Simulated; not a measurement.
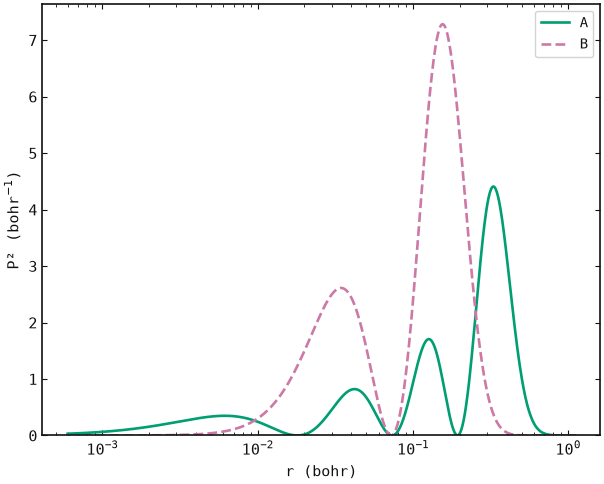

System: Po⁴⁸⁺ (Z = 84, 36 electrons), configuration [Kr]. Level of theory: scalar-relativistic Kohn-Sham, PBE, spin-polarised, spherical densities, point nucleus. Computed with the in-house radial solver.

The plot shows the radial probability densities P² of 4s and 3p.

Which curve belongs to which orbital?

Answer. A is 4s; B is 3p. 3p: outer maximum at 0.155 bohr, ⟨r⟩ = 0.168 bohr, 1 node, eigenvalue −5746 eV; 4s: outer maximum at 0.329 bohr, ⟨r⟩ = 0.334 bohr, 3 nodes, eigenvalue −3028 eV.

Time and hardware: the run behind this took 0.18 s of wall time on one thread (processor not recorded).
